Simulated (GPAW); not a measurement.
# Settings that the conductance of a W chain with an O atom bridging one bond needs, part 2 of 4

How do the numerical settings move the conductance of a W chain with an O atom bridging one bond?

GPAW 26.7.0; GPAW LCAO, PAW setups; Landauer transmission from Green's functions with principal layers (ASE), zero bias.

So far, transmission at the Fermi level (one spin): step 2 (base settings) 4.74; step 3 (k-points along the lead 17, n lead 3, period 6.75 Å) 4.85; step 4 (k-points along the lead 13, n lead 4, period 9 Å) 4.71; step 5 (k-points along the lead 9, n lead 6, period 13.5 Å) 4.72.

### 6. Convergence in the periods in a principal layer

The runs and the base run on one axis.

This step: convergence of the conductance (GPAW 26.7.0).

Conductance against periods in a principal layer:

| periods in a principal layer | conductance (G₀) |
| --- | --- |
| 3.00 | 4.85 |
| 4.00 | 4.71 |
| 5.00 | 4.74 |
| 6.00 | 4.72 |

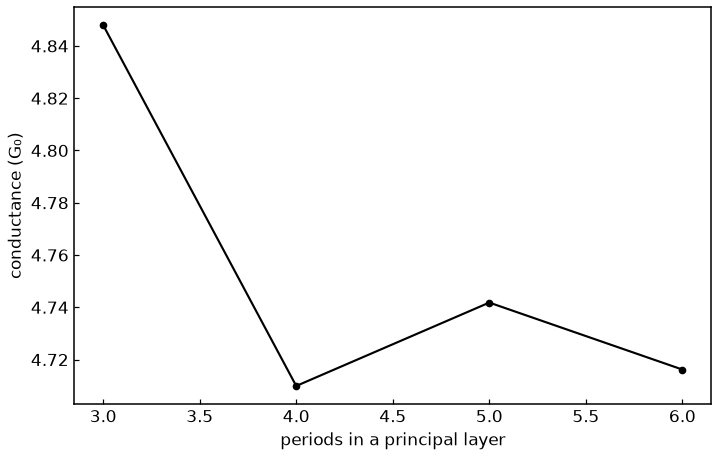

Conductance against periods in a principal layer.

### 7. Varying the grid spacing

The real-space grid carries density and potential; a coarse one breaks translation symmetry along the lead and scatters electrons that should pass.

This step: GPAW LCAO, PAW setups; Landauer transmission from Green's functions with principal layers (ASE), zero bias (GPAW 26.7.0).

Contents of run.py:

```python
import json
import numpy as np
from ase import Atoms
from ase.transport.calculators import TransportCalculator
from gpaw import GPAW, FermiDirac
from gpaw.lcao.tools import get_lcao_hamiltonian
from scipy.linalg import eigh

# The junction with lead layers at both ends, along the third cell vector
device = Atoms(
    ['W', 'W', 'W', 'W', 'W', 'W', 'W', 'O', 'W', 'W', 'W', 'W', 'W', 'W', 'W'],
    positions=[
        [4.50000, 4.50000, 1.12500],
        [4.50000, 4.50000, 3.37500],
        [4.50000, 4.50000, 5.62500],
        [4.50000, 4.50000, 7.87500],
        [4.50000, 4.50000, 10.12500],
        [4.50000, 4.50000, 12.37500],
        [4.50000, 4.50000, 14.62500],
        [5.58709, 4.50000, 15.85000],
        [4.50000, 4.50000, 17.07500],
        [4.50000, 4.50000, 19.32500],
        [4.50000, 4.50000, 21.57500],
        [4.50000, 4.50000, 23.82500],
        [4.50000, 4.50000, 26.07500],
        [4.50000, 4.50000, 28.32500],
        [4.50000, 4.50000, 30.57500]],
    cell=[[9.0, 0.0, 0.0], [0.0, 9.0, 0.0], [0.0, 0.0, 31.7]],
    pbc=True)

# One principal layer of the lead: the first 5 atoms of the device
lead = Atoms(
    ['W', 'W', 'W', 'W', 'W'],
    positions=[
        [4.50000, 4.50000, 1.12500],
        [4.50000, 4.50000, 3.37500],
        [4.50000, 4.50000, 5.62500],
        [4.50000, 4.50000, 7.87500],
        [4.50000, 4.50000, 10.12500]],
    cell=[[9.0, 0.0, 0.0], [0.0, 9.0, 0.0], [0.0, 0.0, 11.25]],
    pbc=True)

settings = dict(mode='lcao', basis='dzp', xc='PBE', h=0.3,
                occupations=FermiDirac(0.1), maxiter=250,
                mixer=dict(beta=0.1, nmaxold=8, weight=100.0),
                convergence=dict(density=0.0001))
energies = np.arange(-2, 2 + 1e-9, 0.05)
eta = 0.0001
n1, n2 = 1, 1
# k and -k transmit alike, so half of the mesh across the current serves
mesh = [(i, j) for i in range(n1) for j in range(n2) if (i, j) <= (-i % n1, -j % n2)]
weights = np.array([1 if (i, j) == (-i % n1, -j % n2) else 2 for i, j in mesh]) / (n1 * n2)

# [... helper functions left out ...]
fermi_lead = ground_state(lead, (1, 1, 10), 'lead.txt')
fermi_device = ground_state(device, (1, 1, 3), 'device.txt')
# [... loop over the mesh left out, but for ...]
        # Shift the lead onto the potential of the device's first layer
        shift = ((H[:, 0, 0] - H0[:, 0, 0]) / S0[0, 0]).real.mean()
# [...]
kT = 8.617333e-5 * 77
bias = [0.1, 0.2, 0.5, 1.0, 1.5, 2.0]
# [... integrals and printing left out ...]
```

On the command line:

```console
> OMP_NUM_THREADS=1 OPENBLAS_NUM_THREADS=2 python run.py
```

Output:

```text
basis functions: device 419, principal layer 145
Fermi level: lead -2.6589 eV, device -2.6396 eV; lead shifted by 0.0045 eV
largest coupling past the next layer 7.88e-06 eV, largest misfit of the first layer 0.029 eV
  E-E_F (eV)   T (one spin)  [channel counts left out]
    -2.000    1.6709e+00
    -1.950    1.7482e+00
    -1.900    1.8175e+00
    -1.850    1.8772e+00
    -1.800    1.9284e+00
    -1.750    1.9740e+00
    -1.700    2.0183e+00
    -1.650    2.0615e+00
    -1.600    2.1084e+00
    -1.550    2.1576e+00
    -1.500    2.2095e+00
    -1.450    2.2637e+00
    -1.400    2.3192e+00
    -1.350    2.3747e+00
    -1.300    2.4041e+00
    -1.250    2.4874e+00
[...]
1.650    2.3692e+00
     1.700    1.9251e+00
     1.750    1.0926e+00
     1.800    8.7975e-01
     1.850    7.0459e-01
     1.900    4.7302e-01
     1.950    4.0414e-01
     2.000    3.7528e-01
conductance at 77 K: 4.7361 G0 a cell; thermopower -0.07592 uV/K
current from the zero-bias T(E) at 0.1 V: 36.688 uA
current from the zero-bias T(E) at 0.2 V: 73.34 uA
current from the zero-bias T(E) at 0.5 V: 182.68 uA
current from the zero-bias T(E) at 1.0 V: 360.15 uA
current from the zero-bias T(E) at 1.5 V: 522.84 uA
current from the zero-bias T(E) at 2.0 V: 663.37 uA
```

It took 81 s on 2 threads of Intel Xeon Platinum 8559C (Emerald Rapids), shared host; peak memory 0.64 GiB.

This step gave:

| Quantity | Value |
| --- | --- |
| conductance | 4.736 G₀ |
| largest coupling past the next principal layer | 7.88e-6 eV |
| largest misfit of the first principal layer | 0.02881 eV |
| shift that aligns the lead | 0.004518 eV |
| basis functions of a principal layer | 145 |
| transmission at the Fermi level (one spin) | 4.737 |

One spin. Transmission, zone mean against energy, zero at the Fermi level:

| energy (eV) | transmission, zone mean |
| --- | --- |
| -2.000 | 1.67 |
| -1.800 | 1.93 |
| -1.600 | 2.11 |
| -1.400 | 2.32 |
| -1.200 | 2.54 |
| -1.000 | 2.76 |
| -0.800 | 3.06 |
| -0.600 | 4.01 |
| -0.400 | 4.44 |
| -0.200 | 4.65 |
| 0.000 | 4.74 |
| 0.100 | 4.75 |
| 0.200 | 4.74 |
| 0.400 | 4.69 |
| 0.600 | 4.59 |
| 0.800 | 4.41 |
| 1.000 | 4.16 |
| 1.200 | 3.87 |
| 1.400 | 3.42 |
| 1.600 | 2.57 |
| 1.800 | 0.880 |
| 2.000 | 0.375 |

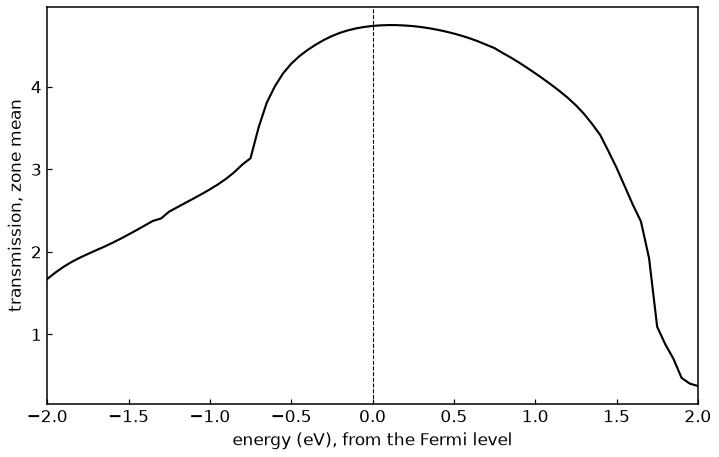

Transmission, zone mean, plotted against energy.

Not self-consistent under bias; the bias window is split evenly. The current through one cell, from the zero-bias transmission by bias:

| bias (V) | current through one cell, from the zero-bias transmission (mA) |
| --- | --- |
| 0.100 | 0.0367 |
| 0.200 | 0.0733 |
| 0.500 | 0.183 |
| 1.000 | 0.360 |
| 1.500 | 0.523 |
| 2.000 | 0.663 |

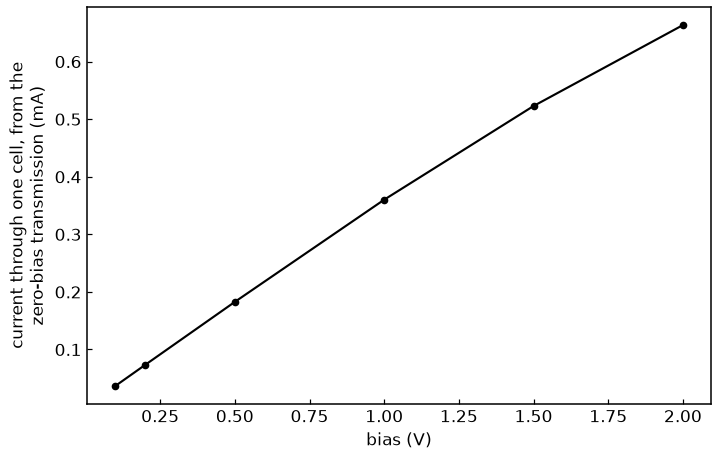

Current through one cell, from the zero-bias transmission, plotted against bias.

The conductance equals that of the base run to 0.2 %.

### 8. Grid spacing: h = 0.26

Edit run.py of step 7 so:

```diff
@@ -42,3 +42,3 @@
 
-settings = dict(mode='lcao', basis='dzp', xc='PBE', h=0.3,
+settings = dict(mode='lcao', basis='dzp', xc='PBE', h=0.26,
                 occupations=FermiDirac(0.1), maxiter=250,
```

Output:

```text
basis functions: device 419, principal layer 145
Fermi level: lead -2.6605 eV, device -2.6401 eV; lead shifted by 0.0095 eV
largest coupling past the next layer 7.88e-06 eV, largest misfit of the first layer 0.037 eV
  E-E_F (eV)   T (one spin)  [channel counts left out]
    -2.000    1.6546e+00
    -1.950    1.7445e+00
    -1.900    1.8244e+00
    -1.850    1.8897e+00
    -1.800    1.9421e+00
    -1.750    1.9863e+00
    -1.700    2.0279e+00
    -1.650    2.0720e+00
    -1.600    2.1198e+00
    -1.550    2.1730e+00
    -1.500    2.2314e+00
    -1.450    2.2938e+00
    -1.400    2.3581e+00
    -1.350    2.4220e+00
    -1.300    2.4838e+00
    -1.250    2.5412e+00
[...]
1.650    2.1952e+00
     1.700    1.6766e+00
     1.750    1.0941e+00
     1.800    8.6667e-01
     1.850    6.6317e-01
     1.900    4.0932e-01
     1.950    3.2430e-01
     2.000    3.0167e-01
conductance at 77 K: 4.8589 G0 a cell; thermopower -0.2573 uV/K
current from the zero-bias T(E) at 0.1 V: 37.644 uA
current from the zero-bias T(E) at 0.2 V: 75.271 uA
current from the zero-bias T(E) at 0.5 V: 187.76 uA
current from the zero-bias T(E) at 1.0 V: 362.98 uA
current from the zero-bias T(E) at 1.5 V: 526.45 uA
current from the zero-bias T(E) at 2.0 V: 667.79 uA
```

Wall time 1.8 min (2 threads); peak memory 0.87 GiB.

This step gave:

| Property | Result |
| --- | --- |
| conductance | 4.859 G₀ |
| largest misfit of the first principal layer | 0.03733 eV |
| shift that aligns the lead | 0.009476 eV |
| transmission at the Fermi level (one spin) | 4.859 |

One spin. Table of transmission, zone mean by energy, zero at the Fermi level:

| energy (eV) | transmission, zone mean |
| --- | --- |
| -2.000 | 1.65 |
| -1.500 | 2.23 |
| -1.000 | 2.80 |
| -0.500 | 4.30 |
| 0.000 | 4.86 |
| 0.200 | 4.98 |
| 0.500 | 4.59 |
| 1.000 | 4.16 |
| 1.500 | 3.04 |
| 2.000 | 0.302 |

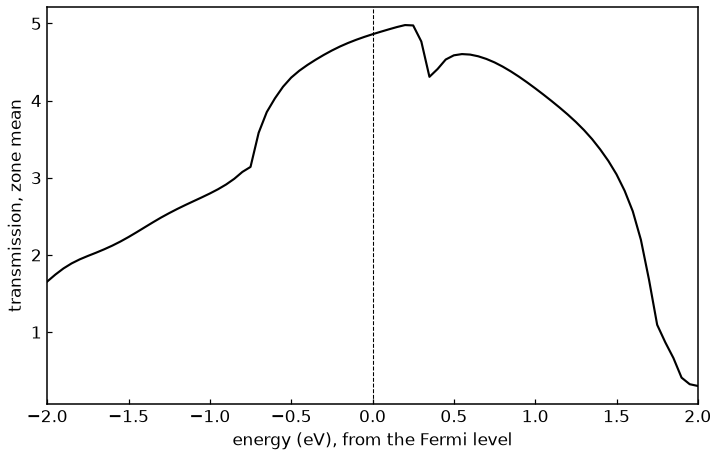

Transmission, zone mean against energy.

Not self-consistent under bias; the bias window is split evenly. Table of current through one cell, from the zero-bias transmission by bias:

| bias (V) | current through one cell, from the zero-bias transmission (mA) |
| --- | --- |
| 0.100 | 0.0376 |
| 0.200 | 0.0753 |
| 0.500 | 0.188 |
| 1.000 | 0.363 |
| 1.500 | 0.526 |
| 2.000 | 0.668 |

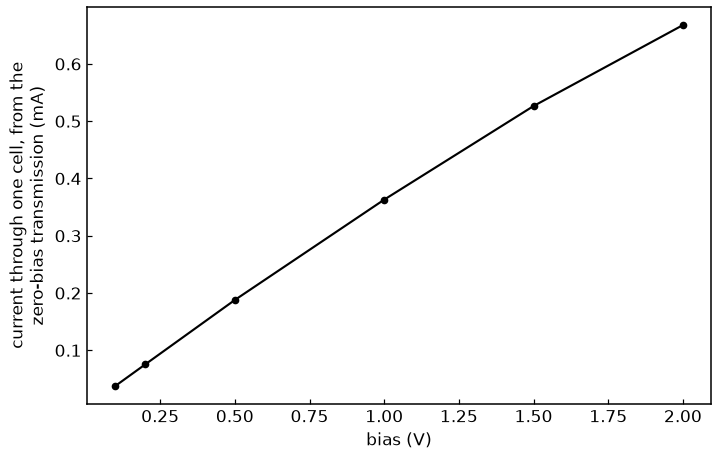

Current through one cell, from the zero-bias transmission against bias.

The conductance, 4.86 G₀, lies 2.5 % above that of the base run.

### 9. Grid spacing: h = 0.22

Edit run.py of step 8 so:

```diff
@@ -42,3 +42,3 @@
 
-settings = dict(mode='lcao', basis='dzp', xc='PBE', h=0.26,
+settings = dict(mode='lcao', basis='dzp', xc='PBE', h=0.22,
                 occupations=FermiDirac(0.1), maxiter=250,
```

Output:

```text
basis functions: device 419, principal layer 145
Fermi level: lead -2.6606 eV, device -2.6402 eV; lead shifted by 0.0061 eV
largest coupling past the next layer 7.88e-06 eV, largest misfit of the first layer 0.032 eV
  E-E_F (eV)   T (one spin)  [channel counts left out]
    -2.000    1.6680e+00
    -1.950    1.7466e+00
    -1.900    1.8179e+00
[...]
1.950    3.0564e-01
     2.000    2.8305e-01
conductance at 77 K: 4.7423 G0 a cell; thermopower -0.08063 uV/K
current from the zero-bias T(E) at 0.1 V: 36.735 uA
current from the zero-bias T(E) at 0.2 V: 73.432 uA
current from the zero-bias T(E) at 0.5 V: 182.89 uA
current from the zero-bias T(E) at 1.0 V: 360.45 uA
current from the zero-bias T(E) at 1.5 V: 523.23 uA
current from the zero-bias T(E) at 2.0 V: 663.93 uA
```

Wall time 2.5 min (2 threads); peak memory 1.1 GiB.

One spin. The transmission, zone mean by energy, zero at the Fermi level:

| energy (eV) | transmission, zone mean |
| --- | --- |
| -2.000 | 1.67 |
| -1.800 | 1.93 |
| -1.600 | 2.12 |
| -1.400 | 2.33 |
| -1.200 | 2.55 |
| -1.000 | 2.77 |
| -0.800 | 3.06 |
| -0.600 | 4.00 |
| -0.400 | 4.45 |
| -0.200 | 4.66 |
| 0.000 | 4.74 |
| 0.100 | 4.75 |
| 0.200 | 4.75 |
| 0.400 | 4.69 |
| 0.600 | 4.58 |
| 0.800 | 4.41 |
| 1.000 | 4.18 |
| 1.200 | 3.92 |
| 1.400 | 3.43 |
| 1.600 | 1.32 |
| 1.750 | 3.38 |
| 1.800 | 1.13 |
| 2.000 | 0.283 |

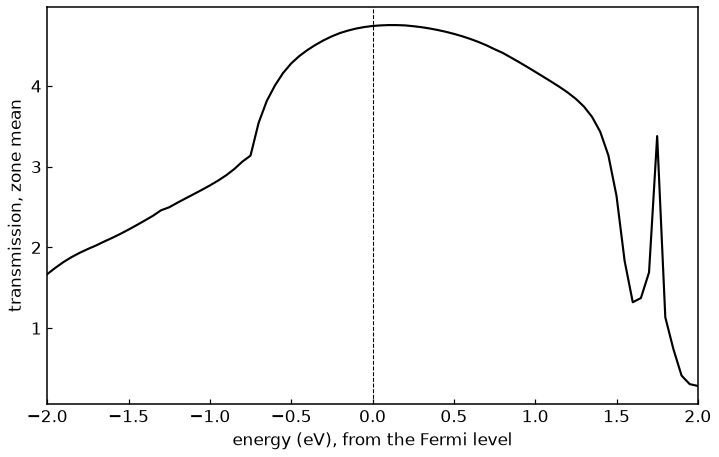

Transmission, zone mean, plotted against energy.

The conductance equals that of the base run to 0.2 %.

### 10. Grid spacing: h = 0.16

Edit run.py of step 9 so:

```diff
@@ -42,3 +42,3 @@
 
-settings = dict(mode='lcao', basis='dzp', xc='PBE', h=0.22,
+settings = dict(mode='lcao', basis='dzp', xc='PBE', h=0.16,
                 occupations=FermiDirac(0.1), maxiter=250,
```

Output:

```text
basis functions: device 419, principal layer 145
Fermi level: lead -2.6612 eV, device -2.6409 eV; lead shifted by 0.0062 eV
largest coupling past the next layer 7.88e-06 eV, largest misfit of the first layer 0.033 eV
  E-E_F (eV)   T (one spin)  [channel counts left out]
    -2.000    1.6641e+00
    -1.950    1.7428e+00
    -1.900    1.8144e+00
[...]
1.950    3.0696e-01
     2.000    2.8654e-01
conductance at 77 K: 4.7413 G0 a cell; thermopower -0.08285 uV/K
current from the zero-bias T(E) at 0.1 V: 36.728 uA
current from the zero-bias T(E) at 0.2 V: 73.418 uA
current from the zero-bias T(E) at 0.5 V: 182.85 uA
current from the zero-bias T(E) at 1.0 V: 360.36 uA
current from the zero-bias T(E) at 1.5 V: 523.14 uA
current from the zero-bias T(E) at 2.0 V: 663.88 uA
```

Elapsed: 5.6 min, on 2 threads; peak memory 2.5 GiB.

One spin. Transmission, zone mean against energy, zero at the Fermi level:

| energy (eV) | transmission, zone mean |
| --- | --- |
| -2.0000 | 1.66 |
| -1.7500 | 1.98 |
| -1.5000 | 2.22 |
| -1.2500 | 2.50 |
| -1.0000 | 2.77 |
| -0.7500 | 3.13 |
| -0.5000 | 4.28 |
| -0.2500 | 4.61 |
| 0.0000 | 4.74 |
| 0.1000 | 4.75 |
| 0.2500 | 4.74 |
| 0.5000 | 4.65 |
| 0.7500 | 4.46 |
| 1.0000 | 4.18 |
| 1.2500 | 3.90 |
| 1.5000 | 1.80 |
| 1.7500 | 1.36 |
| 2.0000 | 0.287 |

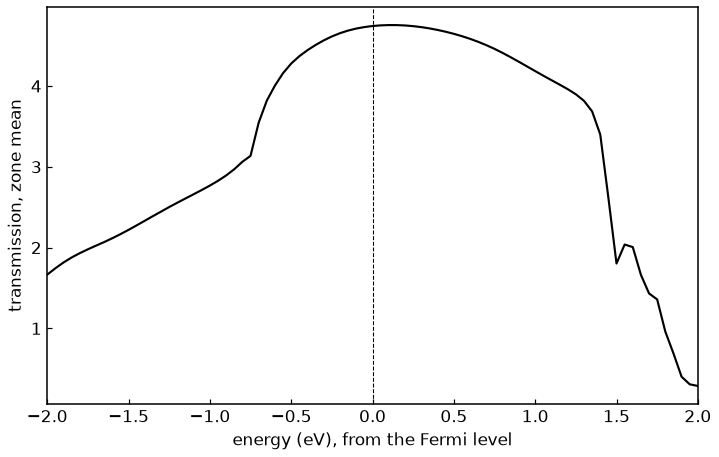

Transmission, zone mean against energy.

The conductance equals that of the base run to 0.2 %.

### 11. Grid spacing: h = 0.14

Edit run.py of step 10 so:

```diff
@@ -42,3 +42,3 @@
 
-settings = dict(mode='lcao', basis='dzp', xc='PBE', h=0.16,
+settings = dict(mode='lcao', basis='dzp', xc='PBE', h=0.14,
                 occupations=FermiDirac(0.1), maxiter=250,
```

Output:

```text
basis functions: device 419, principal layer 145
Fermi level: lead -2.6613 eV, device -2.6409 eV; lead shifted by 0.0063 eV
largest coupling past the next layer 7.88e-06 eV, largest misfit of the first layer 0.033 eV
  E-E_F (eV)   T (one spin)  [channel counts left out]
    -2.000    1.6631e+00
    -1.950    1.7420e+00
    -1.900    1.8138e+00
[...]
1.950    3.0863e-01
     2.000    2.8834e-01
conductance at 77 K: 4.7414 G0 a cell; thermopower -0.08378 uV/K
current from the zero-bias T(E) at 0.1 V: 36.729 uA
current from the zero-bias T(E) at 0.2 V: 73.42 uA
current from the zero-bias T(E) at 0.5 V: 182.85 uA
current from the zero-bias T(E) at 1.0 V: 360.35 uA
current from the zero-bias T(E) at 1.5 V: 523.12 uA
current from the zero-bias T(E) at 2.0 V: 663.88 uA
```

Run time: 7.7 min. Hardware: 2 threads; peak memory 3.6 GiB.

One spin. Table of transmission, zone mean by energy, zero at the Fermi level:

| energy (eV) | transmission, zone mean |
| --- | --- |
| -2.000 | 1.66 |
| -1.800 | 1.93 |
| -1.600 | 2.11 |
| -1.400 | 2.33 |
| -1.200 | 2.55 |
| -1.000 | 2.77 |
| -0.800 | 3.06 |
| -0.600 | 4.00 |
| -0.400 | 4.44 |
| -0.200 | 4.65 |
| 0.000 | 4.74 |
| 0.100 | 4.75 |
| 0.200 | 4.75 |
| 0.400 | 4.69 |
| 0.600 | 4.58 |
| 0.800 | 4.41 |
| 1.000 | 4.19 |
| 1.200 | 3.99 |
| 1.400 | 3.32 |
| 1.600 | 2.20 |
| 1.800 | 0.937 |
| 2.000 | 0.288 |

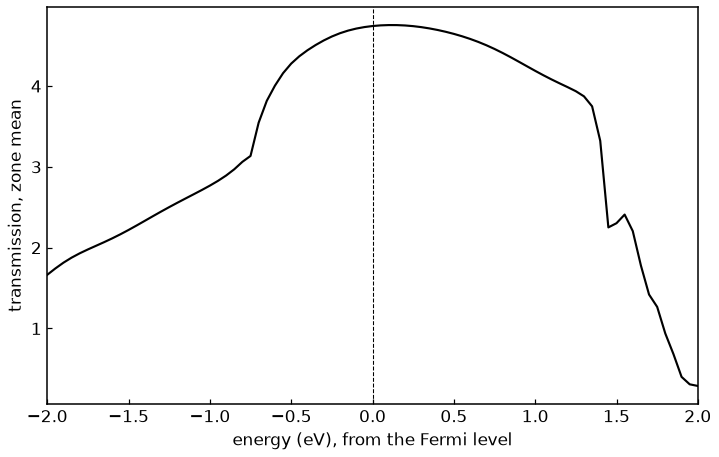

Transmission, zone mean, plotted against energy.

The conductance equals that of the base run to 0.2 %.

### 12. Convergence in the grid spacing

The runs and the base run on one axis.

This step: convergence of the conductance (GPAW 26.7.0).

The conductance by grid spacing:

| grid spacing (Å) | conductance (G₀) |
| --- | --- |
| 0.1400 | 4.74 |
| 0.1600 | 4.74 |
| 0.1800 | 4.74 |
| 0.2200 | 4.74 |
| 0.2600 | 4.86 |
| 0.3000 | 4.74 |

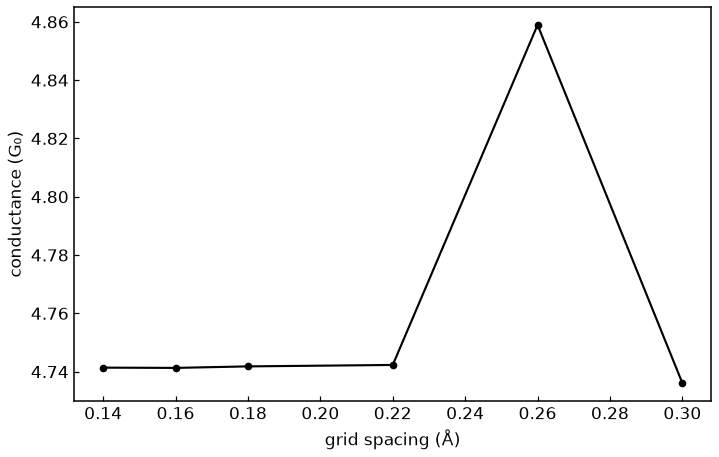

Conductance, plotted against grid spacing.

(Part 2 of 4 ends here.)

[Logs are printed without paths, hosts, clocks, repeated set-up lines and the standing remarks that a program may print on its own settings, such as how far it seeks lower states.]

[Hosts, paths, dates, database ids (printed as entryN), source tags and the programs' standing remarks are cut or masked in the printed files.]
